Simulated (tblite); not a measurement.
# MgSi2H6 (Mg(SiH3)2): IPEA1-xTB

What is the electronic atomisation energy of MgSi2H6 (Mg(SiH3)2) at IPEA1-xTB? 

Program for the calculation: tblite 0.8.0.

12 further runs of the same task are left out: 12 set aside as unsound or not needed.

## Step 1: The structure to begin with

MgSi2H6: 9 atoms, total charge 0, spin state singlet. SMILES: `[SiH3][Mg][SiH3]`. Geometry: a GFN2-xTB relaxation, a rough one for these elements and not checked as a minimum.

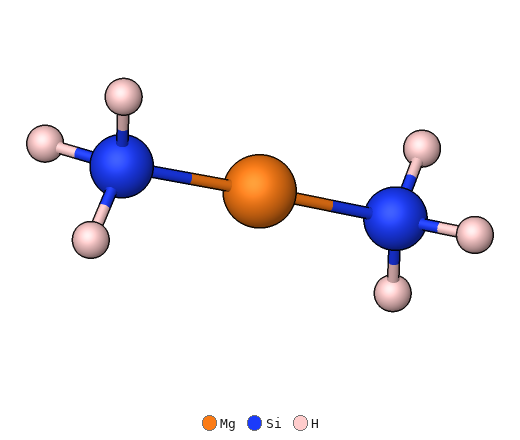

The structure, seen from a chosen angle (magnesium orange, silicon blue, hydrogen pink).

## Step 2: Energy and gradient at IPEA1-xTB

File geom.xyz:

```xyz
9
Mg(SiH3)2
Mg     0.021170     0.030050     0.000890
Si     0.000860    -0.012150     2.578070
H      0.862910    -1.045250     3.212990
H     -1.320790    -0.274320     3.209040
H      0.438030     1.229600     3.269390
Si     0.004590     0.019990    -2.577340
H      1.283710     0.379170    -3.246380
H     -0.958700     0.950990    -3.224820
H     -0.331770    -1.278080    -3.221840
```

File calc.py:

```python
"""IPEA1-xTB energy and gradient"""
import json
import numpy as np
from tblite.interface import Calculator
from tblite.interface import symbols_to_numbers

symbols = list(map(str, np.loadtxt("geom.xyz", skiprows=2, usecols=0, dtype=str, ndmin=1)))
numbers = np.array(symbols_to_numbers(symbols))
positions = np.loadtxt("geom.xyz", skiprows=2, usecols=(1, 2, 3), ndmin=2) / 0.5291772

tb = Calculator("IPEA1-xTB", numbers, positions, charge=0, uhf=0)
tb.set("verbosity", 0)
tb.set("accuracy", 0.1)
tb.add("spin-polarization", 1.0)
result = tb.singlepoint()

print(f"Total energy: {result.get('energy') * 627.5095:.8f} kcal/mol")
eps = np.atleast_2d(result.get("orbital-energies")) * 27.211386
occ = np.atleast_2d(result.get("orbital-occupations"))
filled = occ.sum(axis=0) if eps.shape[0] == 1 else occ[0]
homo = np.nonzero(filled > 0.5)[0].max()
print("  MO   occupation   energy/eV")
for i in range(max(0, homo - 4), min(eps.shape[1], homo + 5)):
    print(f"{i + 1:4d} {filled[i]:10.4f} {eps[0, i]:12.4f}")
mu = result.get("dipole") * 2.541746
print(f"dipole: {np.linalg.norm(mu):.4f} D, components " + " ".join(f"{c:.4f}" for c in mu))
q = result.get("charges")
g = result.get("gradient")
print("atom     charge      dE/dx        dE/dy        dE/dz   (Eh/bohr)")
for i, s in enumerate(symbols):
    print(f"{s:<2}{i + 1:<3} {q[i]:9.4f} {g[i, 0]:12.7f} {g[i, 1]:12.7f} {g[i, 2]:12.7f}")
print(f"gradient norm {np.linalg.norm(g):.6f} Eh/bohr")
out = {k: np.asarray(result.get(k)).tolist() for k in ("energy", "gradient", "charges", "dipole", "orbital-energies", "orbital-occupations")}
out.update(symbols=symbols, positions=(positions * 0.529177210903).tolist())
json.dump(out, open("results.json", "w"))
```

Run with:

```bash
$ python calc.py
```

The log of the run:

```text
Total energy: -4961.13392260 kcal/mol
  MO   occupation   energy/eV
   4     1.0000     -13.3291
   5     1.0000     -13.2300
   6     1.0000     -13.2291
   7     1.0000     -12.8588
   8     1.0000     -10.2763
   9     0.0000      -7.2553
  10     0.0000      -7.2508
  11     0.0000      -6.2128
  12     0.0000      -5.9261
dipole: 0.1055 D, components 0.0596 0.0852 0.0177
atom     charge      dE/dx        dE/dy        dE/dz   (Eh/bohr)
Mg1      0.2002    0.0001504    0.0002112    0.0000498
Si2      0.0307    0.0000342    0.0001910   -0.0010437
H 3     -0.0435    0.0101610   -0.0119647    0.0025236
H 4     -0.0434   -0.0154188   -0.0029306    0.0025052
H 5     -0.0436    0.0051416    0.0145752    0.0031408
Si6      0.0304    0.0000213   -0.0001285    0.0012246
H 7     -0.0438    0.0150261    0.0042343   -0.0029583
H 8     -0.0437   -0.0112518    0.0109874   -0.0027216
H 9     -0.0434   -0.0038641   -0.0151753   -0.0027203
gradient norm 0.038944 Eh/bohr
```

It took 0.16 s on 1 thread of Intel Xeon at 2.70GHz, shared host.

## Step 3: The H atom: the energy at IPEA1-xTB

File script.py:

```python
import json
import numpy as np
from ase import Atoms
from ase.units import Bohr
from tblite.ase import TBLite
from ase.units import kcal, mol as mol_
from ase.units import Debye

mol = Atoms(["H"], positions=Bohr * np.array([
    [0.000000, 0.000000, 0.000000],
]))
start = mol.get_positions()

mol.calc = TBLite(
    method="IPEA1-xTB",
    multiplicity=2,
    accuracy=0.1,
    spin_polarization=1.0,
    verbosity=0,
)
print(f"Energy: {mol.get_potential_energy() / (kcal / mol_):.6f} kcal/mol")
print(f"Dipole: {np.linalg.norm(mol.get_dipole_moment()) / Debye:.4f} D")
for a, q in zip(mol, mol.get_charges()):
    print(f"{a.symbol}{a.index + 1} {q:+.4f}")
json.dump(dict(energy=mol.get_potential_energy(), forces=mol.get_forces().tolist(), dipole=mol.get_dipole_moment().tolist(), charges=mol.get_charges().tolist(),
               symbols=mol.get_chemical_symbols(), start=start.tolist(), final=mol.positions.tolist()), open("results.json", "w"))
```

Run the same way, it converges to -0.42249 Eh (log not shown).

## Step 4: The Mg atom: a single-point energy at IPEA1-xTB

File script.py:

```python
import json
import numpy as np
from ase import Atoms
from ase.units import Bohr
from tblite.ase import TBLite
from ase.units import kcal, mol as mol_
from ase.units import Debye

atoms = Atoms(["Mg"], positions=Bohr * np.array([
    [0.000000, 0.000000, 0.000000],
]))
start = atoms.get_positions()

atoms.calc = TBLite(method="IPEA1-xTB", charge=0, accuracy=0.1, spin_polarization=1.0)
print(f"Potential energy: {atoms.get_potential_energy() / (kcal / mol_):.6f} kcal/mol")
print(f"Dipole: {np.linalg.norm(atoms.get_dipole_moment()) / Debye:.4f} D")
for a, q in zip(atoms, atoms.get_charges()):
    print(f"{a.symbol}{a.index + 1} {q:+.4f}")
json.dump(dict(energy=atoms.get_potential_energy(), forces=atoms.get_forces().tolist(), dipole=atoms.get_dipole_moment().tolist(), charges=atoms.get_charges().tolist(),
               symbols=atoms.get_chemical_symbols(), start=start.tolist(), final=atoms.positions.tolist()), open("results.json", "w"))
```

Run with:

```bash
$ python script.py
```

The log of the run:

```text
------------------------------------------------------------
  cycle        total energy    energy error   density error
------------------------------------------------------------
      1    -0.7780120696208  -7.7801207E-01   2.2204460E-16
      2    -0.7780120696208   0.0000000E+00   1.3322676E-16
------------------------------------------------------------

 total:                                   0.001 sec
Potential energy: -488.209944 kcal/mol
Dipole: 0.0000 D
Mg1 -0.0000
```

Run time: 0.22 s. Hardware: 1 thread of Intel Xeon at 2.70GHz, shared host.

## Step 5: The Si atom: a single-point energy at IPEA1-xTB

File calc.py:

```python
"""IPEA1-xTB single point with ASE"""
import json
import numpy as np
from ase import Atom, Atoms
from tblite.ase import TBLite
from ase.units import kJ, mol as mol_
from ase.units import Debye

atoms = Atoms([
    Atom("Si", (0.000000, 0.000000, 0.000000)),
])
start = atoms.get_positions()

atoms.calc = TBLite(
    method="IPEA1-xTB",
    multiplicity=3,
    accuracy=0.1,
    spin_polarization=1.0,
    verbosity=0,
)
print(f"Energy: {atoms.get_potential_energy() / (kJ / mol_):.6f} kJ/mol")
print(f"Dipole: {np.linalg.norm(atoms.get_dipole_moment()) / Debye:.4f} D")
for a, q in zip(atoms, atoms.get_charges()):
    print(f"{a.symbol}{a.index + 1} {q:+.4f}")
json.dump(dict(energy=atoms.get_potential_energy(), forces=atoms.get_forces().tolist(), dipole=atoms.get_dipole_moment().tolist(), charges=atoms.get_charges().tolist(),
               symbols=atoms.get_chemical_symbols(), start=start.tolist(), final=atoms.positions.tolist()), open("results.json", "w"))
```

Run the same way, it converges to -1.65220 Eh (log not shown).

## Step 6: Outcome

Level: IPEA1-xTB.

| quantity | value |
| --- | --- |
| molecule: total energy | -7.90607 Eh |
| molecule: dipole moment | 0.11 D |
| molecule: HOMO energy | -10.28 eV |
| molecule: LUMO energy | -7.26 eV |
| molecule: HOMO–LUMO gap | 3.02 eV |
| molecule: largest force on an atom | 0.821 eV/Å |
| H atom: total energy | -0.42249 Eh |
| H atom: dipole moment | 0.00 D |
| H atom: largest force on an atom | 0.000 eV/Å |
| Mg atom: total energy | -0.77801 Eh |
| Mg atom: dipole moment | 0.00 D |
| Mg atom: largest force on an atom | 0.000 eV/Å |
| Si atom: total energy | -1.65220 Eh |
| Si atom: dipole moment | 0.00 D |
| Si atom: largest force on an atom | 0.000 eV/Å |
| electronic atomisation energy | 35.068 eV |

In words: Taking the molecule apart into free atoms costs 35.07 eV (3384 kJ/mol), before zero-point energy and without spin-orbit coupling. The largest force (molecule) is 0.82 eV/Å: the shape isn't a stationary point for this species at this level. Tight-binding and semi-empirical models aren't fitted to free atoms, so this value can be far from the true one.
